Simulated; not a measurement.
**What a change does: single-point calculation on CH6AlClO**

System: CH6AlClO.
Method of run 1: RKS wB97X-V/def2-TZVPP.

The geometry comes from this level: PBE0-D4/def2-TZVP. Text and figures count atoms from 1; the logs count them from 0 in places.

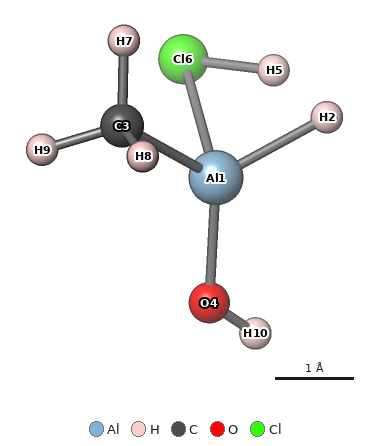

Figure 1. The structure as given in the input (ball-and-stick view, seen at a tilt; atoms are numbered from 1 in the order of the input). Sticks mark near contacts.

### Input, run 1
```yaml
crystal:
  periodic: [false, false, false]
  atoms:
    - {symbol: Al, position_ang: [-0.230897, 0.229453, 0.338302]}
    - {symbol: H, position_ang: [0.832238, 0.803383, 1.458879]}
    - {symbol: C, position_ang: [0.227868, 0.272224, -1.540624]}
    - {symbol: O, position_ang: [-1.845255, 0.118958, 0.842854]}
    - {symbol: H, position_ang: [1.189991, -0.543954, 1.633347]}
    - {symbol: Cl, position_ang: [1.014050, -1.861072, 1.288554]}
    - {symbol: H, position_ang: [1.295875, 0.105167, -1.699652]}
    - {symbol: H, position_ang: [-0.028597, 1.238861, -1.984381]}
    - {symbol: H, position_ang: [-0.322464, -0.496092, -2.090148]}
    - {symbol: H, position_ang: [-2.132808, 0.133172, 1.752969]}
basis:
  gaussian: {orbitals: def2-TZVPP}
hamiltonian: {xc: {name: wB97X-V}}
```

Launched with:
```bash
dft run in.yaml --threads 4 --pin off --events-out ev --progress --plain --max-ram 9574MiB
```

Hardware: 4 threads of Intel Xeon @ 2.50GHz, 180 GiB of memory available, shared host.

### Output (run 1)
```
Functional definition: wB97X-V
  parameter omega = 0.3/bohr
  parameter cx = 0.167
  parameter cx1 = 0.603
  parameter cx2 = 1.194
  parameter css0 = 0.556
  parameter css1 = -0.257
  parameter cos0 = 1.219
  parameter cos1 = -1.850
  parameter b = 6.0
  parameter c = 0.01
  exchange = spin_sum(e_x_unif_sr(omega)*poly(b97_u_x, 1 - cx, cx1, cx2)) + cx*exact_x_sr(omega) + exact_x_lr(omega)
  correlation = spin_sum(e_c_pw_same_spin*poly(b97_u_same, css0, css1))
      + integral(e_c_pw_opposite_spin*poly(b97_u_opposite, cos0, cos1)) + vv10(b, c)
1283 factors; their error is unknown
294 factors; integrals over basis functions are off by at most 2.4e-5 eV
mean field evaluation 1: about -22294.1604 eV, gradient 6.2e1 eV
mean field evaluation 2: about -22293.6261 eV, gradient 6.7e1 eV
mean field evaluation 4: about -22301.1866 eV, gradient 2.2e0 eV
mean field evaluation 8: about -22301.2059 eV, gradient 8.7e-2 eV
mean field evaluation 16: about -22301.2270 eV, gradient 4.6e-5 eV
mean field -22301.22701674 eV, -819.5549765505 hartree, gradient 4.6e-5 eV, S^2 0.000000; 0 other end points of the search recorded, 0 dependent functions left out
reference -22301.22701462 eV, -819.5549764726 hartree; 25, 25 occupied and 205, 205 virtual orbitals, 1283 factors
Total energy: -22301.22701462 eV, -819.5549764726 hartree
```

For run 2 the input was changed thus:
```diff
-    - {symbol: Al, position_ang: [-0.230897, 0.229453, 0.338302]}
-    - {symbol: H, position_ang: [0.832238, 0.803383, 1.458879]}
-    - {symbol: C, position_ang: [0.227868, 0.272224, -1.540624]}
-    - {symbol: O, position_ang: [-1.845255, 0.118958, 0.842854]}
-    - {symbol: H, position_ang: [1.189991, -0.543954, 1.633347]}
-    - {symbol: Cl, position_ang: [1.014050, -1.861072, 1.288554]}
-    - {symbol: H, position_ang: [1.295875, 0.105167, -1.699652]}
-    - {symbol: H, position_ang: [-0.028597, 1.238861, -1.984381]}
-    - {symbol: H, position_ang: [-0.322464, -0.496092, -2.090148]}
-    - {symbol: H, position_ang: [-2.132808, 0.133172, 1.752969]}
+    - {symbol: Al, position_ang: [-0.268476, 0.446074, 0.344514]}
+    - {symbol: H, position_ang: [0.640838, 1.210364, 1.413952]}
+    - {symbol: C, position_ang: [0.200439, 0.288684, -1.536257]}
+    - {symbol: O, position_ang: [-1.880267, 0.080529, 0.770489]}
+    - {symbol: H, position_ang: [1.701236, -1.149494, 1.936279]}
+    - {symbol: Cl, position_ang: [0.952137, -1.878954, 1.192069]}
+    - {symbol: H, position_ang: [1.274754, 0.144772, -1.682107]}
+    - {symbol: H, position_ang: [-0.081081, 1.194749, -2.083189]}
+    - {symbol: H, position_ang: [-0.321928, -0.547160, -2.010203]}
+    - {symbol: H, position_ang: [-2.217655, 0.210537, 1.654554]}
```

How does run 2 compare with run 1?

With the same method and basis, run 2 lies 4.1 kcal/mol lower.

### Output (run 2)
```
Functional definition: wB97X-V
  parameter omega = 0.3/bohr
  parameter cx = 0.167
  parameter cx1 = 0.603
  parameter cx2 = 1.194
  parameter css0 = 0.556
  parameter css1 = -0.257
  parameter cos0 = 1.219
  parameter cos1 = -1.850
  parameter b = 6.0
  parameter c = 0.01
  exchange = spin_sum(e_x_unif_sr(omega)*poly(b97_u_x, 1 - cx, cx1, cx2)) + cx*exact_x_sr(omega) + exact_x_lr(omega)
  correlation = spin_sum(e_c_pw_same_spin*poly(b97_u_same, css0, css1))
      + integral(e_c_pw_opposite_spin*poly(b97_u_opposite, cos0, cos1)) + vv10(b, c)
1283 factors; their error is unknown
294 factors; integrals over basis functions are off by at most 1.6e-5 eV
mean field evaluation 1: about -22294.0280 eV, gradient 6.3e1 eV
mean field evaluation 2: about -22293.5583 eV, gradient 6.8e1 eV
mean field evaluation 4: about -22301.3638 eV, gradient 2.3e0 eV
mean field evaluation 8: about -22301.3829 eV, gradient 7.7e-2 eV
mean field evaluation 16: about -22301.4047 eV, gradient 3.4e-5 eV
mean field -22301.40470198 eV, -819.5615063626 hartree, gradient 3.4e-5 eV, S^2 0.000000; 0 other end points of the search recorded, 0 dependent functions left out
reference -22301.40469980 eV, -819.5615062825 hartree; 25, 25 occupied and 205, 205 virtual orbitals, 1283 factors
Total energy: -22301.40469980 eV, -819.5615062825 hartree
```

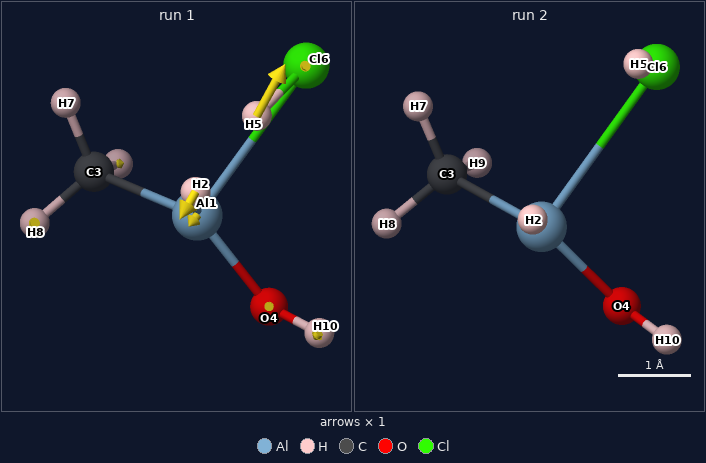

Figure 2. The two input geometries at one scale (ball-and-stick view, seen at a tilt). The yellow arrows on the first give the shifts of the atoms after the best rigid fit, at true length. The atom that moves furthest after the best rigid fit is H5 (0.85 Å). By element the largest moves are H 0.85 Å, Al 0.22 Å, Cl 0.12 Å, O 0.09 Å, C 0.04 Å. Among the contacts that change: Al1–Cl6 2.612 → 2.759 Å, H5–Cl6 1.373 → 1.283 Å, Al1–H2 1.648 → 1.598 Å, Al1–O4 1.695 → 1.707 Å.

### The two runs side by side

| quantity | run 1 | run 2 |
| --- | --- | --- |
| outcome | converged | converged |
| total energy (hartree) | −819.554976 | −819.561506 |
| basis functions | 230 | 230 |
| wall time (shared host) | 12 s | 9.6 s |
